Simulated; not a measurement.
# λ, α²F and ρ(T) of AgAu in the L11 ordering, part 2 of 5

How good a conductor is AgAu in the L11 ordering when only phonons scatter, and how much computing does the answer need?

DFT LDA, scalar-relativistic, plane waves, PAW.

So far. Step 2 (Relaxing cell and atoms): The largest force is now zero by symmetry and the largest stress component 0.021 GPa. Step 3 (Tight relaxation): The largest force is now zero by symmetry and the largest stress component 7.7e-5 GPa, small enough for phonons. The relaxed cell has a = 2.851, c = 13.873 Å (conventional setting).

The structure was built from a prototype and need not be the compound's stable phase.

### 4. Phonons by linear response: q 2×2×2, k 6×6×6

Couplings are defined for a stable lattice alone, so phonons come first.

File input.yaml:

```yaml
crystal:
  lattice:
    - [4.01392068, 1.9978617149, 1.9978617149]
    - [1.9978617149, 4.01392068, 1.9978617149]
    - [1.9978617149, 1.9978617149, 4.01392068]
  atoms:
    - { symbol: Ag, position: [0.0, 0.0, 0.0] }
    - { symbol: Au, position: [0.5, 0.5, 0.5] }
kpoints:
  mp_grid: { grid: [6, 6, 6] }
hamiltonian:
  xc: lda
scf:
  occupations: { method: methfessel_paxton, width: 0.2 }
output:
  eigenvalues: true
phonons:
  method: dfpt
  qmesh: [2, 2, 2]
  temperatures: { t_max: 1000, t_step: 50 }
  qpath:
    path:
      - [[0.0, 0.0, 0.0], [0.5, 0.5, 0.5], [0.81221504, 0.18778496, 0.5]]
      - [[0.5, -0.18778496, 0.18778496], [0.5, 0.0, 0.0], [0.0, 0.0, 0.0], [0.34389248, -0.34389248, 0.0]]
      - [[0.65610752, 0.0, 0.34389248], [0.5, 0.0, 0.5], [0.0, 0.0, 0.0]]
    npoints: 10
```

Command:

```sh
> dft run input.yaml --threads 4 --pin off --max-ram 8192MiB --backend cpu --events-out ev --progress --plain --runs-dir out
```

Numbers of over 12 decimals in the logs are rounded to 6 here.

Log:

```text
[...]
Crystal: 2 atoms, lattice volume = 32.555 Å³
Basis set: ecut = 420 eV, 663 PW (Γ), exchange–correlation on 72×72×72 points (8 copies of the dense FFT grid, shifted against one another)
Bands: 23, of which v1, the nominal top of the filled ones, is band 19 counted from 1 (18 counted from 0)
Symmetry: 12 space group operations
k-points: 32 of 216
[...]
SCF iter   1: F=—  HF=-20323.110500 eV  |F-HF|=—  |Δ(HF+E_count)|=         —  Δρ=1.23e-2  dr2=3.98e-2  ethr=1.77e-3  ⟨swp⟩=4.3  Hψ=2690  notcnv=0
[...]
SCF iter   9: F=-20323.099386 eV  HF=-20323.099386 eV  |F-HF|=0.00e0  |Δ(HF+E_count)|=  4.73e-11  S|Δr|=    0.00e0  Δρ=1.65e-7  dr2=6.87e-12  ethr=1.00e-12  ⟨swp⟩=4.4  Hψ=3212  notcnv=0
SCF 1 converged in 9 iterations: F = -20323.099386 eV  dr2 = 6.87e-12
[...]
SCF iter   2: F=-20323.099386 eV  HF=-20323.099386 eV  |F-HF|=3.64e-12  |Δ(HF+E_count)|=  2.18e-10  S|Δr|=    0.00e0  Δρ=1.40e-7  dr2=5.09e-12  ethr=1.00e-12  ⟨swp⟩=5.6  Hψ=2724  notcnv=0
SCF 2 converged in 2 iterations: F = -20323.099386 eV  dr2 = 5.09e-12
phonons: the bands overlap, so this run is a metal and interpolates without the dipole-dipole term. If the crystal is really an insulator or semiconductor, its LO-TO splitting is missing
NSCF: frozen V_eff on 32 k-points
WARN: eigensolver did not converge (k=14): 1 band(s) unlocked after 20 sweeps at ethr=1.07e-12 eV (storage-precision floor; scheduled 1.00e-12 eV) (lowest unlocked band 22, counted from 0; max residual 1.63e-4 eV among the unlocked bands, 1.63e-4 eV over every band; other slots of this pass that fall short are told together in one closing line; warning suppressed until the next SCF loop or pass starts)
[...]
DFPT response loops at q = (0, 0, 0) (fractional): preconditioner auto → Kerker (q_TF=auto, 2.800 Å⁻¹) (partly filled bands, converged f_vac=0.000); β = 1.00, the filter's whole step (`scf.mixing.beta` (0.50) is not read by the response loops under this deck's `scf.mixing.preconditioner`; to damp them name `kerker` or `kerker_dos`, under which they read `scf.mixing.beta`, and type it under 1.00, their step now; both keys bind the ground state too); Broyden in place of MSR1
[...]
SCF converged after 9 iterations
Stability not checked: this state was not tested for a lower state beside it, because cold or Methfessel-Paxton smearing, or corrected tetrahedra, fill the levels in a way that the test cannot read (fill_not_monotonic; see scf.lower_state_search)
Free energy (F): -20323.099386 eV
[...]
Internal energy: -20323.096376 eV  (E = F + TS)
E sigma→0 (E₀):  -20323.098634 eV
Entropy (-TS):   -0.003010 eV (-1.505 meV/atom)
Fermi energy:    19.667089 eV
[...]
--- Band table (eV; the first three rows and the last of 32) ---
  k-point 0: bands = [... 15 lower, 16.2136, 16.2136, 17.4253, 17.4253, 18.9381, 23.4885, 34.1611, 35.0586]
  k-point 1: bands = [... 15 lower, 15.7793, 16.0136, 16.3896, 17.2191, 21.0418, 23.9107, 32.7507, 35.2299]
  k-point 2: bands = [... 15 lower, 16.0880, 16.8111, 16.9506, 17.2618, 22.8215, 26.0867, 27.2190, 30.6857]
  k-point 31: bands = [... 15 lower, 15.2128, 16.0653, 16.0653, 16.7459, 16.7459, 31.0272, 31.7451, 35.2106]
--- Phonons (Γ-DFPT): 2 representative perturbations + reference (Σ response iterations 6) ---
  ASR residual: 1.503e-4 → 0.000e0 eV/Å²; symmetrization residual: 3.211e-6 eV/Å²
  ASR residual per site (eV/Å²): 1.50e-4 5.35e-5
  Γ frequencies (cm⁻¹): 0.00 0.00 0.00 78.81 78.81 181.29
--- Phonons (arbitrary-q DFPT): 4 irreducible q on the 2×2×2 mesh ---
  q = [0.0000, 0.0000, 0.0000] (star 1, of the zone-centre solve; hermiticity 1.66e-6, symmetrization 1.72e-12): -0.00 -0.00 0.00 78.81 78.81 181.29
  q = [0.0000, 0.0000, -0.5000] (star 3, 4 solved perturbations in 360 linear systems a pass and spin channel, the states on 112 of 216 k-point pairs; hermiticity 1.19e-6, symmetrization 6.67e-13): 62.74 84.70 98.66 127.76 145.87 169.18
[...]
q = [-0.5000, -0.5000, -0.5000] (star 1, 2 solved perturbations on 68 of 216 k-point pairs; hermiticity 3.00e-12, symmetrization 8.37e-12): 42.61 42.61 61.75 61.75 105.99 141.56
  sum rule: each row above includes the acoustic sum rule's correction from the zone centre's row sums; it moved no ω² by more than (0.66 cm⁻¹)²
  mesh force constants: q→R imaginary residual 2.24e-17; ASR residual 1.503e-4 → 0.000e0 eV/Å²; symmetrization residual 3.553e-15 eV/Å²
  interpolated dispersion: 73 rows × 6 modes
  density of states and harmonic sums: on the 26×26×26 q-mesh, interpolated from the force constants of a 2×2×2 supercell (no non-analytic term)
  largest difference from the sums on the solved wave vectors: F 7.65e-2 eV, S 1.09e-4 and C_V 3.23e-5 eV/K
  zero-point energy: 0.039870 eV/cell   skipped modes (ω ≤ 0): 3   left out of the sums: 2.84e-5 of the cell's modes: C_V's classical limit lies that fraction below 3 k_B per atom; for a crystal, a wire or a layer, F and S can be off by more, and a phonons.interpolated_qmesh denser along its periods is the remedy for the sampling
```

Elapsed: 29 s, on 4 threads of Arm Neoverse V2, shared host; peak memory 0.58 GiB.

In the SCF lines HF is the Harris–Foulkes energy and dr2 the Hartree energy of the density residual, in eV; the loop may stop once dr2 is under the threshold and the program's other checks hold. Hψ counts applications of the Hamiltonian.

Numbers from this step:

```yaml
zero_point_energy: 0.03987 eV/cell
share_of_imaginary_modes_in_the_plain_interpolation_between_solved_wavevectors: 0
highest_frequency_solved_or_plainly_interpolated: 181.3 cm⁻¹
debye_temperature_second_moment: 213 K
```

Solved on the 2×2×2 mesh alone; all other wavevectors are interpolated. The phonon branches at the labelled points (cm⁻¹):

| point | branch 1 | branch 2 | branch 3 | branch 4 | branch 5 | branch 6 |
| --- | --- | --- | --- | --- | --- | --- |
| Γ | 0 | 0 | 0 | 79 | 79 | 181 |
| T | 43 | 43 | 62 | 62 | 106 | 142 |
| H2 | 75 | 90 | 114 | 140 | 155 | 161 |
| jump to H0 | 75 | 90 | 114 | 140 | 155 | 161 |
| L | 63 | 85 | 99 | 128 | 146 | 169 |
| Γ | 0 | 0 | 0 | 79 | 79 | 181 |
| S0 | 75 | 90 | 115 | 146 | 150 | 160 |
| jump to S2 | 75 | 90 | 115 | 146 | 150 | 160 |
| F | 64 | 69 | 103 | 108 | 171 | 181 |
| Γ | 0 | 0 | 0 | 79 | 79 | 181 |

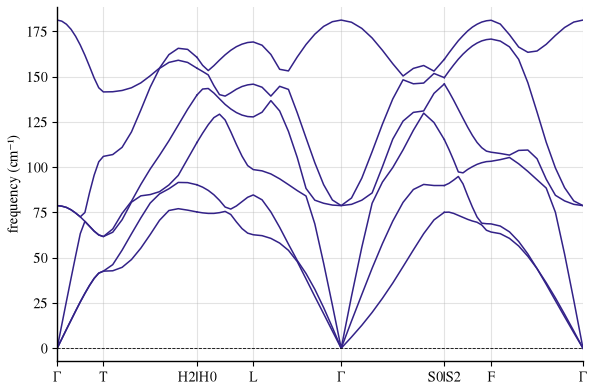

Phonon branches along the path.

Lowest modes at the softest wavevector of the mesh. The modes at q = (0.500, 0.500, 0.500) (shares of kinetic energy by element, %):

| mode | frequency (cm⁻¹) | Ag % | Au % |
| --- | --- | --- | --- |
| 1 | 42.6 | 0 | 100 |
| 2 | 42.6 | 0 | 100 |
| 3 | 61.7 | 100 | 0 |
| 4 | 61.7 | 100 | 0 |
| 5 | 106.0 | 0 | 100 |
| 6 | 141.6 | 100 | 0 |

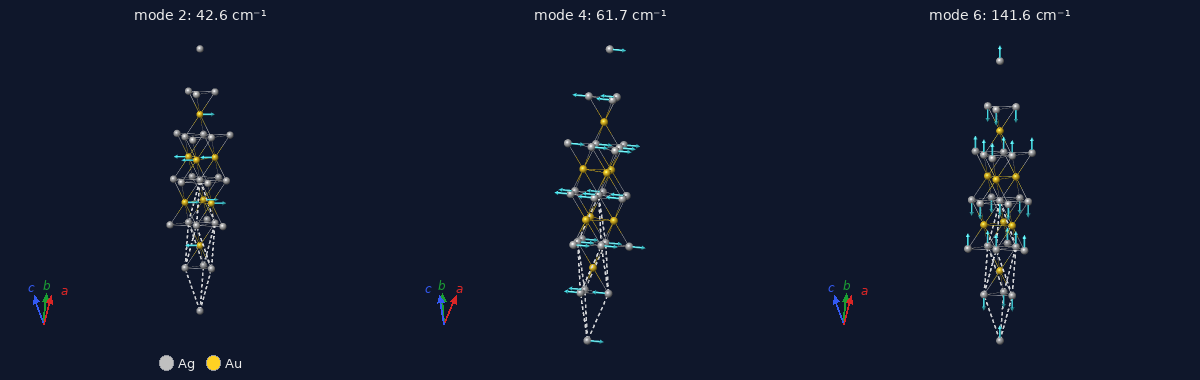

Displacement patterns of modes 2, 4 and 6 at q = (0.500, 0.500, 0.500); arrows are exaggerated. Bonds to atoms that aren't drawn are left out. 2×2×2 cells are drawn. The axes are those of the cell as run, not the conventional ones. Some periodic images of atoms are drawn too.

Among the solved wavevectors the lowest mode, translations apart, is 42.6 cm⁻¹, so these are real on this k mesh.

[end of part 2 of 5]

[Logs are printed without paths, hosts, clocks, repeated set-up lines and the standing remarks that a program may print on its own settings, such as how far it seeks lower states.]

[Hosts, paths, dates, database ids (printed as entryN), source tags and the programs' standing remarks are cut or masked in the printed files.]
